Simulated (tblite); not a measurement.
**Run report: C5H4F4O2, frequency calculation**

System: C5H4F4O2, SMILES FC(F)(F)O[C@@]1(F)C=CCO1.
Method: GFN2-xTB harmonic vibrations, gas phase (tblite 0.8.0).

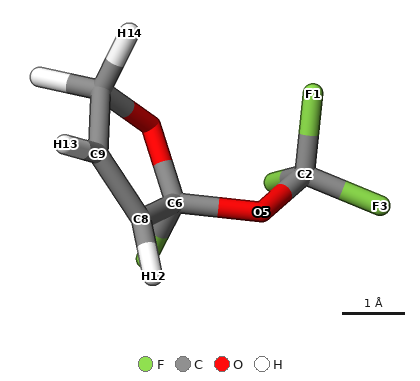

Fig. 1: The structure (stick view, seen at a tilt; atoms are numbered from 1 in the order of the input).

The input:
```
{"job": {"kind": "ir", "xc": "GFN2-xTB", "basis": "xTB"}, "charge": 0, "multiplicity": 1}
F      1.818760     1.574126    -1.119730
C      2.248364     0.491783    -0.454831
F      3.390431     0.841289     0.129309
F      2.533921    -0.424749    -1.372479
O      1.396458     0.095298     0.492994
C      0.236690    -0.608156     0.088149
F      0.634637    -1.913589    -0.092791
C     -0.829113    -0.502265     1.145142
C     -1.915442    -0.008901     0.575434
C     -1.656606     0.252551    -0.871369
O     -0.294522    -0.133047    -1.073168
H     -0.644131    -0.806873     2.154267
H     -2.866533     0.190306     1.030228
H     -1.762342     1.309174    -1.137650
H     -2.294985    -0.348959    -1.526729
```

The first line tells a small driver script what to run in tblite; the rest is the geometry in Å.

Hardware: 1 CPU thread, shared host.

Launch command:
```bash
OMP_NUM_THREADS=1 python <driver script> task.json out
```

Output:
```
mode    cm-1     km/mol
  1      40.5      0.94
  2      54.6      2.22
  3     108.0      0.43
  4     127.5      0.06
  5     221.6      0.78
  6     312.5      4.12
  7     320.6      1.57
  8     379.9     28.27
  9     430.9      8.76
 10     443.9      6.74
 11     485.8      5.89
 12     543.7     22.70
 13     586.2     19.40
 14     617.6     28.94
 15     720.3      5.16
 16     757.6      3.16
 17     769.4      5.63
 18     848.8      2.54
 19     859.4     39.74
 20     889.5     80.86
 21     960.0    139.51
 22     979.4     13.00
 23     981.6     44.89
 24     999.8     59.35
 25    1062.2    341.30
 26    1080.1     39.53
 27    1106.3    242.03
 28    1121.1    444.95
 29    1125.1    141.63
 30    1153.6    136.86
 31    1199.4    499.49
 32    1257.4     57.87
 33    1276.8     30.28
 34    1435.4     14.92
 35    1677.3     14.15
 36    2919.2      7.82
 37    2941.5      9.60
 38    3159.2      1.88
 39    3192.6      1.27
```

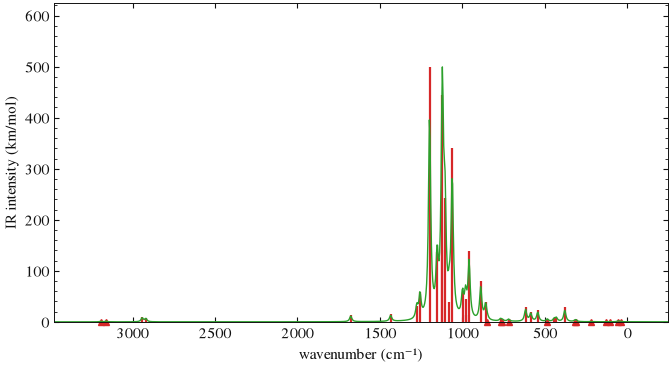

Fig. 2: Harmonic infrared spectrum, unscaled: sticks (degenerate modes added up, dark ones marked on the axis) with a Lorentzian envelope of 16 cm⁻¹ full width, scaled to the tallest stick. 39 modes from 40 to 3193 cm⁻¹, none imaginary. The strongest line is at 1199 cm⁻¹ (499 km/mol).

Summary:

```csv
quantity,value
outcome,converged
total energy,−1083.5781 eV
zero-point energy,55.9630 kcal/mol
wall time,0.51 s
peak memory,0.18 GiB
```

Hardware used: one thread of Arm Neoverse V1. The machine was shared with other jobs.
